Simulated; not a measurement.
## Geometry relaxation, with input and output: C (part 1 of 2)

System: C (4 atoms in the cell).
Method: DFT PBE+D3(BJ), scalar-relativistic, plane waves, PAW, no spin polarisation.

The structure was made by a generator, so it may or may not be a known phase. Figures and captions count atoms from 1; the log counts them from 0 in places.

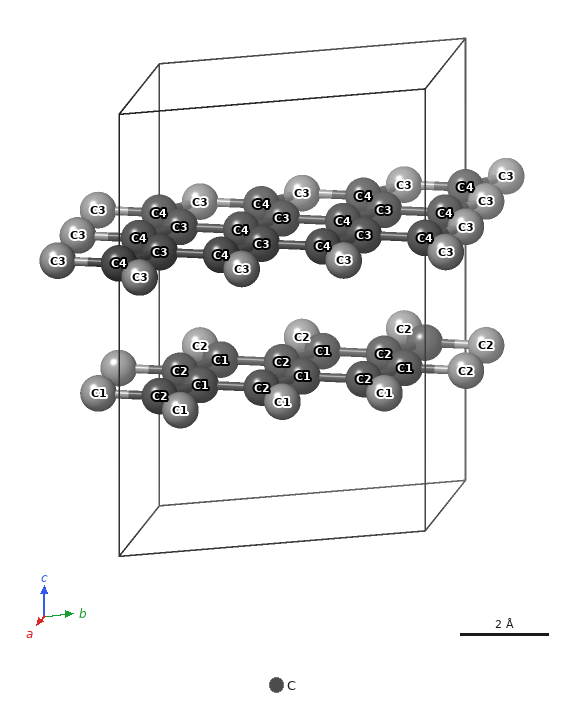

Figure 1. The structure as given in the input (ball-and-stick view of the 2 × 3 repeat of the cell, with the vacuum cut short, seen slightly off an axis; neighbours outside the cell are drawn fainter; atoms are numbered from 1 in the order of the input). An atom can appear more than once, as a periodic image.

**The input**
```yaml
crystal:
  lattice:
    - [2.4652524683, -2.898e-07, 0.0]
    - [-1.2326259832, 2.1349714092, 0.0]
    - [0.0, 0.0, 31.1542096]
  atoms:
    - { symbol: C, position: [0.3333333333, 0.6666666667, 0.2346009255] }
    - { symbol: C, position: [0.6666666667, 0.3333333333, 0.2346240467] }
    - { symbol: C, position: [0.6666666667, 0.3333333333, 0.3431469908] }
    - { symbol: C, position: [0.0, 0.0, 0.3431701119] }
  periodic: [true, true, false]
basis:
  ecutwfc: 420
kpoints:
  mp_grid: { grid: [24, 24, 1] }
hamiltonian:
  xc: pbe
  dispersion: d3bj
scf:
  occupations: { method: fermi_dirac, width: 0.15 }
output:
  forces: true
  stress: true
  eigenvalues: true
  write_density: true
  write_potential: true
  elf: true
  volumetric_format: npy
relax:
  adjacent_minimum: "off"
  f_tol: 0.001
  max_steps: 60
  cell: { stress_2d_tol: 0.005 }
```

Run as:
```bash
dft run input.yaml --threads 1 --pin off --max-ram 2560MiB --backend cpu --events-out ev --progress --plain --runs-dir out
```

**The program's output**
```
band count auto-derived: 13 (N_el = 16.0; filled up to band 8; 12 by the electrons, moments and atoms)
Engine: dft, x86_64-unknown-linux-gnu
Pseudopotentials: kind: paw
Pseudopotential: C, paw, valence charge 4, recommended cutoff 420 eV (normal), C.paw
Functional definition: PBE
  parameter kappa = 0.804
  parameter beta = 0.06672455060314922
  exchange = pbe_x(kappa = kappa, mu = beta*pi^2/3)
  correlation = pbe_c(beta = beta)
Crystal: 4 atoms, lattice volume = 163.972 Å³
Basis set: ecut = 420 eV, 3087 PW (Γ), exchange–correlation on 36×36×432 points (8 copies of the dense FFT grid, shifted against one another)
Bands: 13, of which v1, the nominal top of the filled ones, is band 8 counted from 1 (7 counted from 0)
Symmetry: 12 space group operations
Space group: P-3m1 (ITA 164), of the structure as read, at distance tolerance 5.5e-5 Å
k-points: 61 of 576
Non-local potential: C, projectors of the file, l = 0: 2, l = 1: 2, l = 2: 1
PAW form: soft (Blöchl's): semilocal exchange-correlation on the pseudo side does not see the compensation charge
PAW one-centre angular grid: C, 110 points (default); XC on 64 Gauss nodes
Initial density: superposition of atomic densities (neutral atoms: chi_scale 0, normalization atom), corrected by the library's trained network
Initial wavefunctions: pseudopotential atomic-orbital guess
Functional: x = pbe(κ = 0.804, μ = 0.2195149727645171), c = pbe(β = 0.06672455060314922)
SCF iter   1: F=—  HF=-1004.223622 eV  |F-HF|=—  |Δ(HF+E_count)|=         —  Δρ=1.61e-3  dr2=5.43e-3  ethr=1.77e-3  ⟨swp⟩=8.9  Hψ=6855  notcnv=0
preconditioner: auto → LDOS  [metal: Δε(μ)=0.335 eV  Ē_g=15.528 eV  σ=0.150 eV  W_gap=0.42  n_scr=18 (ndim 8)  ℏωp=11.6 eV  f_vac=0.761  D(μ)=0.05/eV (n_scr^D=2)  β→1.0]
SCF iter   2: F=—  HF=-1004.225554 eV  |F-HF|=—  |Δ(HF+E_count)|=   1.93e-3  Δρ=9.48e-4  dr2=5.90e-3  ethr=3.39e-5  ⟨swp⟩=3.5  Hψ=2482  notcnv=0  defer=21
SCF iter   3: F=—  HF=-1004.224248 eV  |F-HF|=—  |Δ(HF+E_count)|=   1.31e-3  Δρ=4.54e-4  dr2=1.63e-3  ethr=3.39e-5  ⟨swp⟩=2.9  Hψ=1543  notcnv=0  defer=22
SCF iter   4: F=—  HF=-1004.223788 eV  |F-HF|=—  |Δ(HF+E_count)|=   4.60e-4  Δρ=9.75e-5  dr2=6.04e-5  ethr=1.02e-5  ⟨swp⟩=2.9  Hψ=1252  notcnv=0  defer=22
SCF iter   5: F=—  HF=-1004.223808 eV  |F-HF|=—  |Δ(HF+E_count)|=   2.00e-5  Δρ=3.31e-5  dr2=2.44e-6  ethr=3.78e-7  ⟨swp⟩=2.7  Hψ=1493  notcnv=0  defer=22
iter 6 did not close the SCF: its close was put off until two iterations running show no level that it waits for move by more than its bar (scf_convergence_deferred on its scf_iter line)
SCF iter   6: F=-1004.223807 eV  HF=-1004.223807 eV  |F-HF|=1.11e-7  |Δ(HF+E_count)|=   8.07e-7  Δρ=6.69e-6  dr2=5.00e-8  ethr=6.25e-10  ⟨swp⟩=20.5  Hψ=9659  notcnv=0
iter 7 did not close the SCF: its close was put off until two iterations running show no level that it waits for move by more than its bar (scf_convergence_deferred on its scf_iter line)
SCF iter   7: F=-1004.223807 eV  HF=-1004.223807 eV  |F-HF|=3.57e-10  |Δ(HF+E_count)|=   1.23e-7  Δρ=1.10e-6  dr2=1.16e-9  ethr=3.12e-10  ⟨swp⟩=14.2  Hψ=7234  notcnv=0
iter 8 did not close the SCF: its close was put off until two iterations running show no level that it waits for move by more than its bar (scf_convergence_deferred on its scf_iter line)
SCF iter   8: F=-1004.223807 eV  HF=-1004.223807 eV  |F-HF|=8.55e-11  |Δ(HF+E_count)|=  5.70e-10  Δρ=1.26e-7  dr2=1.45e-11  ethr=7.22e-12  ⟨swp⟩=7.8  Hψ=5275  notcnv=0
SCF iter   9: F=-1004.223807 eV  HF=-1004.223807 eV  |F-HF|=8.87e-12  |Δ(HF+E_count)|=  8.75e-11  Δρ=2.96e-8  dr2=9.48e-13  ethr=1.00e-12  ⟨swp⟩=7.6  Hψ=4589  notcnv=0
SCF 1 converged in 9 iterations: F = -1004.223807 eV  dr2 = 9.48e-13
  greatest PAW one-centre occupation: 0.673 electrons in one spin orbital (limit 2), on the C atom at site 2 (counted from 0), in its partial waves of l = 0
relax step   1: F+E_penalty+E_count = -1004.22380740 eV  Δ(F+E_penalty+E_count) = +0.000e0 eV  max|allowed force component| = 8.921e-3 eV/Å  Δτ_max = 0.0000 Å  P = +0.019 N/m  Ω = 163.972 Å³  fix = [c, alpha, beta]  reactions: c +0.000 N/m  (9 SCF iters, dr2 threshold 1.00e-7 eV, accepted)
Crystal: 4 atoms, lattice volume = 163.977 Å³
Initial density: handed on by an earlier stage of this run
Initial wavefunctions: those handed on with the density
iter 1 solved again at ethr=3.88e-4 eV; its pass at ethr=3.10e-3 eV (dr2=6.20e-2 eV) is discarded
SCF iter   1: F=—  HF=-1004.241584 eV  |F-HF|=—  |Δ(HF+E_count)|=         —  Δρ=6.71e-3  dr2=6.19e-2  ethr=3.88e-4  ⟨swp⟩=1.8  Hψ=6235  notcnv=0
preconditioner: auto → LDOS  [metal: Δε(μ)=0.282 eV  Ē_g=15.452 eV  σ=0.150 eV  W_gap=0.37  n_scr=18 (ndim 8)  ℏωp=11.6 eV  f_vac=0.761  D(μ)=0.05/eV (n_scr^D=2)  β→1.0]
SCF iter   2: F=—  HF=-1004.268163 eV  |F-HF|=—  |Δ(HF+E_count)|=   2.66e-2  Δρ=4.68e-3  dr2=1.53e-1  ethr=3.87e-4  ⟨swp⟩=4.4  Hψ=2457  notcnv=0  defer=4  recentre
SCF iter   3: F=—  HF=-1004.225126 eV  |F-HF|=—  |Δ(HF+E_count)|=   4.30e-2  Δρ=1.82e-3  dr2=5.49e-3  ethr=3.87e-4  ⟨swp⟩=3.7  Hψ=1995  notcnv=0  defer=6
SCF iter   4: F=—  HF=-1004.223559 eV  |F-HF|=—  |Δ(HF+E_count)|=   1.57e-3  Δρ=1.17e-4  dr2=5.25e-6  ethr=3.43e-5  ⟨swp⟩=3.0  Hψ=1749  notcnv=0  defer=9
SCF iter   5: F=—  HF=-1004.223547 eV  |F-HF|=—  |Δ(HF+E_count)|=   1.14e-5  Δρ=1.51e-5  dr2=3.42e-7  ethr=3.28e-8  ⟨swp⟩=3.4  Hψ=1766  notcnv=0  defer=9
SCF iter   6: F=—  HF=-1004.223563 eV  |F-HF|=—  |Δ(HF+E_count)|=   1.55e-5  Δρ=3.05e-6  dr2=1.09e-8  ethr=2.14e-9  ⟨swp⟩=2.9  Hψ=1451  notcnv=0  defer=9
SCF iter   7: F=—  HF=-1004.223563 eV  |F-HF|=—  |Δ(HF+E_count)|=   4.59e-9  Δρ=2.27e-6  dr2=7.29e-9  ethr=3.11e-11  ⟨swp⟩=19.7  Hψ=8309  notcnv=0
iter 8 did not close the SCF: its close was put off until two iterations running show no level that it waits for move by more than its bar (scf_convergence_deferred on its scf_iter line)
SCF iter   8: F=-1004.223563 eV  HF=-1004.223563 eV  |F-HF|=3.09e-11  |Δ(HF+E_count)|=   1.70e-9  Δρ=3.52e-7  dr2=1.30e-10  ethr=3.11e-11  ⟨swp⟩=10.1  Hψ=5225  notcnv=0
SCF iter   9: F=-1004.223563 eV  HF=-1004.223563 eV  |F-HF|=7.05e-12  |Δ(HF+E_count)|=  5.46e-11  Δρ=3.72e-8  dr2=1.25e-12  ethr=1.00e-12  ⟨swp⟩=6.5  Hψ=4682  notcnv=0
SCF 2 converged in 9 iterations: F = -1004.223563 eV  dr2 = 1.25e-12
relax step   2: F+E_penalty+E_count = -1004.22356286 eV  Δ(F+E_penalty+E_count) = +2.445e-4 eV  max|allowed force component| = 6.521e-3 eV/Å  Δτ_max = 0.0384 Å  P = +0.028 N/m  Ω = 163.977 Å³  energy of the carried Pulay correction = -3.445e-6 eV  fix = [c, alpha, beta]  (9 SCF iters, dr2 threshold 4.97e-9 eV, rejected (line search))
Crystal: 4 atoms, lattice volume = 164.303 Å³
iter 1 solved again at ethr=2.38e-4 eV; its pass at ethr=3.10e-3 eV (dr2=3.81e-2 eV) is discarded
SCF iter   1: F=—  HF=-1004.234546 eV  |F-HF|=—  |Δ(HF+E_count)|=         —  Δρ=5.26e-3  dr2=3.81e-2  ethr=2.38e-4  ⟨swp⟩=2.1  Hψ=6147  notcnv=0
preconditioner: auto → LDOS  [metal: Δε(μ)=0.326 eV  Ē_g=15.457 eV  σ=0.150 eV  W_gap=0.41  n_scr=18 (ndim 8)  ℏωp=11.6 eV  f_vac=0.763  D(μ)=0.05/eV (n_scr^D=2)  β→1.0]
SCF iter   2: F=—  HF=-1004.250726 eV  |F-HF|=—  |Δ(HF+E_count)|=   1.62e-2  Δρ=3.68e-3  dr2=9.46e-2  ethr=2.38e-4  ⟨swp⟩=3.8  Hψ=2245  notcnv=0  defer=2  recentre
SCF iter   3: F=—  HF=-1004.224347 eV  |F-HF|=—  |Δ(HF+E_count)|=   2.64e-2  Δρ=1.44e-3  dr2=3.49e-3  ethr=2.38e-4  ⟨swp⟩=3.2  Hψ=1851  notcnv=0  defer=2
SCF iter   4: F=—  HF=-1004.223362 eV  |F-HF|=—  |Δ(HF+E_count)|=   9.85e-4  Δρ=9.54e-5  dr2=4.10e-6  ethr=2.18e-5  ⟨swp⟩=3.0  Hψ=1617  notcnv=0  defer=4
SCF iter   5: F=—  HF=-1004.223369 eV  |F-HF|=—  |Δ(HF+E_count)|=   7.37e-6  Δρ=1.57e-5  dr2=4.92e-7  ethr=2.56e-8  ⟨swp⟩=3.3  Hψ=1794  notcnv=0  defer=4
SCF iter   6: F=—  HF=-1004.223389 eV  |F-HF|=—  |Δ(HF+E_count)|=   1.92e-5  Δρ=5.52e-6  dr2=4.18e-8  ethr=3.07e-9  ⟨swp⟩=2.8  Hψ=1475  notcnv=0  defer=4
SCF iter   7: F=—  HF=-1004.223389 eV  |F-HF|=—  |Δ(HF+E_count)|=  2.67e-10  Δρ=3.17e-6  dr2=1.38e-8  ethr=2.61e-10  ⟨swp⟩=2.6  Hψ=1465  notcnv=0  defer=4
SCF iter   8: F=—  HF=-1004.223389 eV  |F-HF|=—  |Δ(HF+E_count)|=   2.89e-9  Δρ=1.03e-6  dr2=1.46e-9  ethr=8.60e-11  ⟨swp⟩=2.6  Hψ=1324  notcnv=0  defer=4
SCF iter   9: F=—  HF=-1004.223389 eV  |F-HF|=—  |Δ(HF+E_count)|=  2.37e-10  Δρ=1.98e-7  dr2=5.42e-11  ethr=9.09e-12  ⟨swp⟩=2.5  Hψ=1332  notcnv=0  defer=4
SCF iter  10: F=—  HF=-1004.223389 eV  |F-HF|=—  |Δ(HF+E_count)|=  3.26e-11  Δρ=2.38e-8  dr2=7.32e-13  ethr=3.39e-13 (applied; sched 1.00e-12)  ⟨swp⟩=2.7  Hψ=1450  notcnv=0  defer=6
SCF iter  11: F=-1004.223389 eV  HF=-1004.223389 eV  |F-HF|=9.78e-12  |Δ(HF+E_count)|=  1.05e-11  Δρ=1.73e-9  dr2=7.16e-15  ethr=1.00e-12  ⟨swp⟩=13.2  Hψ=5541  notcnv=0
SCF 3 converged in 11 iterations: F = -1004.223389 eV  dr2 = 7.16e-15
  greatest PAW one-centre occupation: 0.672 electrons in one spin orbital (limit 2), on the C atom at site 2 (counted from 0), in its partial waves of l = 0
relax step   3: F+E_penalty+E_count = -1004.22338866 eV  Δ(F+E_penalty+E_count) = +4.187e-4 eV  max|allowed force component| = 4.612e-3 eV/Å  Δτ_max = 0.0085 Å  P = -0.856 N/m  Ω = 164.303 Å³  energy of the carried Pulay correction = -2.285e-4 eV  fix = [c, alpha, beta]  (11 SCF iters, rejected (line search))
Crystal: 4 atoms, lattice volume = 163.981 Å³
iter 1 solved again at ethr=5.53e-6 eV; its pass at ethr=3.10e-3 eV (dr2=8.85e-4 eV) is discarded
SCF iter   1: F=—  HF=-1004.224115 eV  |F-HF|=—  |Δ(HF+E_count)|=         —  Δρ=8.00e-4  dr2=9.17e-4  ethr=5.53e-6  ⟨swp⟩=2.8  Hψ=5473  notcnv=0
preconditioner: auto → LDOS  [metal: Δε(μ)=0.326 eV  Ē_g=15.486 eV  σ=0.150 eV  W_gap=0.41  n_scr=18 (ndim 8)  ℏωp=11.6 eV  f_vac=0.762  D(μ)=0.05/eV (n_scr^D=2)  β→1.0]
SCF iter   2: F=—  HF=-1004.224414 eV  |F-HF|=—  |Δ(HF+E_count)|=   2.98e-4  Δρ=5.41e-4  dr2=2.02e-3  ethr=5.53e-6  ⟨swp⟩=2.5  Hψ=1385  notcnv=0
SCF iter   3: F=—  HF=-1004.223836 eV  |F-HF|=—  |Δ(HF+E_count)|=   5.77e-4  Δρ=6.72e-5  dr2=1.63e-5  ethr=5.53e-6  ⟨swp⟩=3.0  Hψ=1327  notcnv=0
SCF iter   4: F=—  HF=-1004.223836 eV  |F-HF|=—  |Δ(HF+E_count)|=   2.11e-8  Δρ=1.61e-5  dr2=1.39e-7  ethr=1.02e-7  ⟨swp⟩=2.9  Hψ=1430  notcnv=0
SCF iter   5: F=—  HF=-1004.223854 eV  |F-HF|=—  |Δ(HF+E_count)|=   1.79e-5  Δρ=3.18e-6  dr2=5.26e-9  ethr=8.68e-10  ⟨swp⟩=3.1  Hψ=1644  notcnv=0
SCF iter   6: F=—  HF=-1004.223854 eV  |F-HF|=—  |Δ(HF+E_count)|=   1.79e-8  Δρ=1.62e-6  dr2=3.77e-9  ethr=3.29e-11  ⟨swp⟩=2.8  Hψ=1508  notcnv=0
SCF iter   7: F=—  HF=-1004.223854 eV  |F-HF|=—  |Δ(HF+E_count)|=  8.10e-10  Δρ=1.40e-7  dr2=2.98e-11  ethr=2.36e-11  ⟨swp⟩=2.4  Hψ=1367  notcnv=0
SCF iter   8: F=—  HF=-1004.223854 eV  |F-HF|=—  |Δ(HF+E_count)|=  1.73e-10  Δρ=3.03e-8  dr2=1.07e-12  ethr=1.86e-13 (applied; sched 1.00e-12)  ⟨swp⟩=3.3  Hψ=1619  notcnv=0
SCF iter   9: F=-1004.223854 eV  HF=-1004.223854 eV  |F-HF|=2.35e-11  |Δ(HF+E_count)|=  1.30e-11  Δρ=3.61e-9  dr2=1.62e-14  ethr=1.00e-12  ⟨swp⟩=10.8  Hψ=5249  notcnv=0
SCF 4 converged in 9 iterations: F = -1004.223854 eV  dr2 = 1.62e-14
relax step   4: F+E_penalty+E_count = -1004.22385435 eV  Δ(F+E_penalty+E_count) = -4.695e-5 eV  max|allowed force component| = 2.673e-3 eV/Å  Δτ_max = 0.0042 Å  P = -0.002 N/m  Ω = 163.981 Å³  energy of the carried Pulay correction = -6.168e-6 eV  fix = [c, alpha, beta]  reactions: c -0.000 N/m  (9 SCF iters, accepted)
iter 1 solved again at ethr=1.82e-5 eV; its pass at ethr=3.10e-3 eV (dr2=2.90e-3 eV) is discarded
SCF iter   1: F=—  HF=-1004.224767 eV  |F-HF|=—  |Δ(HF+E_count)|=         —  Δρ=1.48e-3  dr2=3.01e-3  ethr=1.82e-5  ⟨swp⟩=2.6  Hψ=5472  notcnv=0
preconditioner: auto → LDOS  [metal: Δε(μ)=0.315 eV  Ē_g=15.466 eV  σ=0.150 eV  W_gap=0.40  n_scr=18 (ndim 8)  ℏωp=11.6 eV  f_vac=0.762  D(μ)=0.05/eV (n_scr^D=2)  β→1.0]
SCF iter   2: F=—  HF=-1004.226048 eV  |F-HF|=—  |Δ(HF+E_count)|=   1.28e-3  Δρ=1.03e-3  dr2=7.51e-3  ethr=1.82e-5  ⟨swp⟩=3.3  Hψ=1568  notcnv=0  recentre
SCF iter   3: F=—  HF=-1004.223966 eV  |F-HF|=—  |Δ(HF+E_count)|=   2.08e-3  Δρ=4.14e-4  dr2=2.93e-4  ethr=1.82e-5  ⟨swp⟩=2.8  Hψ=1460  notcnv=0
SCF iter   4: F=—  HF=-1004.223885 eV  |F-HF|=—  |Δ(HF+E_count)|=   8.16e-5  Δρ=2.67e-5  dr2=3.76e-7  ethr=1.83e-6  ⟨swp⟩=3.0  Hψ=1348  notcnv=0
SCF iter   5: F=—  HF=-1004.223900 eV  |F-HF|=—  |Δ(HF+E_count)|=   1.53e-5  Δρ=3.61e-6  dr2=3.58e-8  ethr=2.35e-9  ⟨swp⟩=3.4  Hψ=1767  notcnv=0
SCF iter   6: F=—  HF=-1004.223900 eV  |F-HF|=—  |Δ(HF+E_count)|=   4.78e-9  Δρ=9.42e-7  dr2=1.86e-9  ethr=2.24e-10  ⟨swp⟩=2.5  Hψ=1217  notcnv=0
SCF iter   7: F=—  HF=-1004.223900 eV  |F-HF|=—  |Δ(HF+E_count)|=  2.85e-10  Δρ=6.22e-7  dr2=5.42e-10  ethr=2.79e-12  ⟨swp⟩=15.7  Hψ=7276  notcnv=0
SCF iter   8: F=-1004.223900 eV  HF=-1004.223900 eV  |F-HF|=3.41e-12  |Δ(HF+E_count)|=  1.02e-10  Δρ=6.43e-8  dr2=3.36e-12  ethr=2.79e-12  ⟨swp⟩=9.0  Hψ=4710  notcnv=0
SCF 5 converged in 8 iterations: F = -1004.223900 eV  dr2 = 3.36e-12
relax step   5: F+E_penalty+E_count = -1004.22389988 eV  Δ(F+E_penalty+E_count) = -4.554e-5 eV  max|allowed force component| = 5.056e-4 eV/Å  Δτ_max = 0.0085 Å  P = +0.003 N/m  Ω = 163.981 Å³  energy of the carried Pulay correction = -6.209e-6 eV  fix = [c, alpha, beta]  reactions: c +0.000 N/m  (8 SCF iters, dr2 threshold 4.47e-10 eV, accepted)
Initial wavefunctions: pseudopotential atomic-orbital guess (no wavefunctions were taken with the density)
iter 1 solved again at ethr=2.85e-7 eV; its pass at ethr=3.10e-3 eV (dr2=4.55e-5 eV) is discarded
SCF iter   1: F=—  HF=-1004.223888 eV  |F-HF|=—  |Δ(HF+E_count)|=         —  Δρ=5.55e-7  dr2=1.54e-10  ethr=2.85e-7  ⟨swp⟩=5.4  Hψ=10310  notcnv=0
eigensolver tolerance schedule: the retry pair's looser diagonalisation over-reported the residual by 295400.35 of it (diagonalisation noise at an unbounded share of the residual, at the tolerance the schedule requests for it); recorded, not acted on — ethr = c·dr2/N_el stays at c = 1.0e-1
preconditioner: auto → LDOS  [metal: Δε(μ)=0.316 eV  Ē_g=15.468 eV  σ=0.150 eV  W_gap=0.40  n_scr=18 (ndim 8)  ℏωp=11.6 eV  f_vac=0.762  D(μ)=0.05/eV (n_scr^D=2)  β→1.0]
SCF iter   2: F=—  HF=-1004.223901 eV  |F-HF|=—  |Δ(HF+E_count)|=   1.31e-5  Δρ=5.90e-7  dr2=2.36e-10  ethr=9.63e-13 (applied; sched 1.00e-12)  ⟨swp⟩=6.3  Hψ=3061  notcnv=0
SCF iter   3: F=—  HF=-1004.223901 eV  |F-HF|=—  |Δ(HF+E_count)|=  3.73e-10  Δρ=3.04e-7  dr2=4.40e-11  ethr=1.00e-12  ⟨swp⟩=2.9  Hψ=1330  notcnv=0
SCF iter   4: F=—  HF=-1004.223901 eV  |F-HF|=—  |Δ(HF+E_count)|=  1.38e-10  Δρ=2.00e-7  dr2=2.06e-11  ethr=2.75e-13 (applied; sched 1.00e-12)  ⟨swp⟩=2.2  Hψ=1143  notcnv=0
SCF iter   5: F=—  HF=-1004.223901 eV  |F-HF|=—  |Δ(HF+E_count)|=  5.01e-11  Δρ=8.52e-8  dr2=4.40e-12  ethr=1.29e-13 (applied; sched 1.00e-12)  ⟨swp⟩=3.2  Hψ=1474  notcnv=0
SCF iter   6: F=—  HF=-1004.223901 eV  |F-HF|=—  |Δ(HF+E_count)|=  5.68e-12  Δρ=3.92e-8  dr2=8.17e-13  ethr=2.75e-14 (applied; sched 1.00e-12)  ⟨swp⟩=2.8  Hψ=1583  notcnv=0
SCF iter   7: F=-1004.223901 eV  HF=-1004.223901 eV  |F-HF|=3.30e-12  |Δ(HF+E_count)|=  7.73e-12  Δρ=1.07e-8  dr2=6.04e-14  ethr=1.00e-12  ⟨swp⟩=7.4  Hψ=5082  notcnv=0
SCF 6 converged in 7 iterations: F = -1004.223901 eV  dr2 = 6.04e-14
relax step   6: F+E_penalty+E_count = -1004.22390142 eV  Δ(F+E_penalty+E_count) = -1.537e-6 eV  max|allowed force component| = 5.064e-4 eV/Å  Δτ_max = 0.0000 Å  P = +0.003 N/m  Ω = 163.981 Å³  fix = [c, alpha, beta]  reactions: c +0.000 N/m  stress off target by 3.30e-3 N/m on what of the cell is left free  SCF on the basis re-selected at this cell (its energy is not comparable with the rows above)  (7 SCF iters)
```

Timing: the PBE+D3(BJ) cell relaxation behind this (4 atoms in its input) took 59 s on one thread of Intel Xeon at 2.7 GHz, with a peak memory of 0.49 GiB. The host was shared, and the program was a development build.
